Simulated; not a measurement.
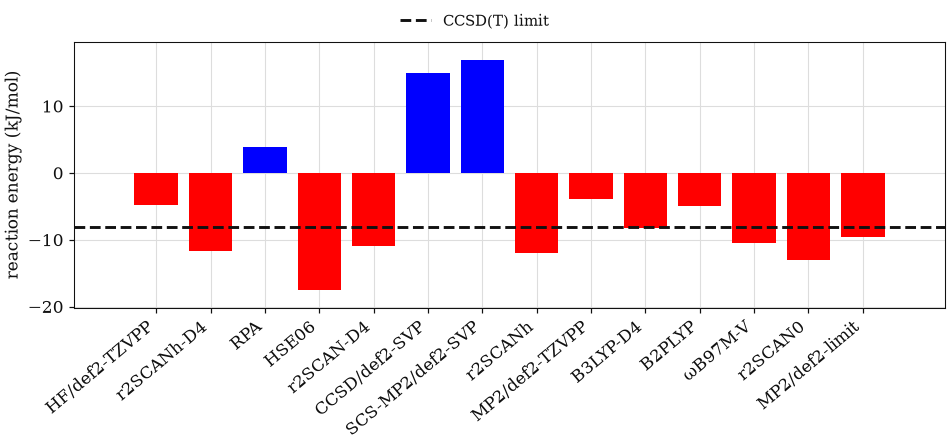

Electronic reaction energy of CH₆OSiZn (C[SiH2][O][ZnH]) + CH₄S (CS) → CH₄SZn (C[S][ZnH]) + CH₆OSi (C[SiH2]O) (SMILES in brackets) at several levels (functionals in def2-TZVPP unless a basis is named), isolated molecules at PBE0-D4 triple-zeta geometries, minima by their frequencies, no zero-point or thermal terms. The line is frozen-core CCSD(T) at the basis limit (MP2 extrapolated from triple and quadruple zeta, plus CCSD(T) less MP2 in a smaller set). Choice of cores on heavy atoms: Zn/Cu 3s3p. RPA and B2PLYP hold a correlation term that converges slowly with the basis, so part of the distance to the limit is basis error. No dispersion term is added to HSE06, r2SCANh, B2PLYP and r2SCAN0. The distance of CCSD/def2-SVP, SCS-MP2/def2-SVP and MP2/def2-TZVPP to the limit includes basis error. The limit lies 5.7 kJ/mol from CCSD(T)/def2-TZVPP, so the line itself is uncertain by a part of that.

**Which level comes closest to the line (CCSD(T) limit), and which misses most?**

Closest B3LYP-D4 (−8.3 kJ/mol), against −8.0 kJ/mol; farthest SCS-MP2/def2-SVP (16.9 kJ/mol).

**What do zero-point energy and temperature add?**

Zero-point change 5.2 kJ/mol; at 298.15 K and 1 bar the CCSD(T) limit plus thermal terms gives an enthalpy of reaction of −3.0 and a free energy of −1.6 kJ/mol (harmonic PBE0-D4 modes, ideal gas).

Note: no scalar relativity up to krypton; one conformer of each flexible molecule.
